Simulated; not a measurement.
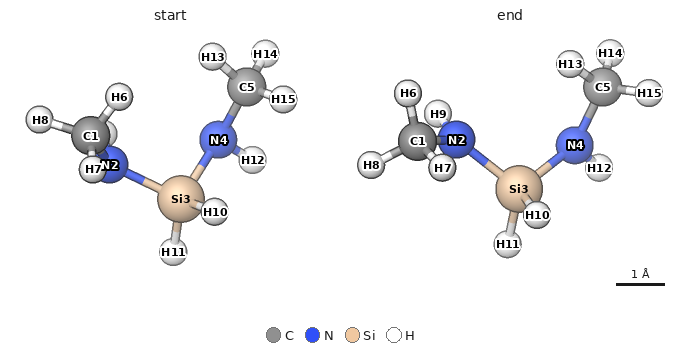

The structure of C2H10N2Si (coarse preliminary run) before (left) and after (right) a relaxation, at one scale.

The picture is a ball-and-stick view, seen at a tilt.

The start comes from a force field.

Method: RKS PBE-D4/def2-SVP. Settings: force threshold 0.03 eV/Å; at most 200 steps.

Describe what moved and what it gained.

Answer. H6 moves most after the best rigid fit: 1.12 Å. Largest moves by element: H 1.12 Å, N 0.57 Å, C 0.40 Å, Si 0.22 Å. Some distances before and after: Si3–H10 1.430 → 1.515 Å, C5–H15 1.047 → 1.117 Å, C1–H6 1.046 → 1.113 Å, C1–H7 1.043 → 1.109 Å. Among the angles between lasting bonds that change: Si3–N2–H9 105.0° → 117.2°, N2–Si3–H10 112.6° → 102.6°, Si3–N4–H12 108.0° → 117.5°. After 13 accepted moves (15 points after the start) the energy has fallen by 21.5 kcal/mol. Largest force component: 3.5 eV/Å at the start, 0.014 eV/Å at the end. The line search rejected the trial steps at points 6, 14 of the run, counted from 0.

A run of the calculation behind this (15 atoms in its input) took 26 s of wall time on 4 threads of Arm Neoverse V1. Command: `dft run in.yaml --threads 4 --pin off --events-out ev --progress --plain --max-ram 10444MiB`. The host was shared, and the program was a development build.
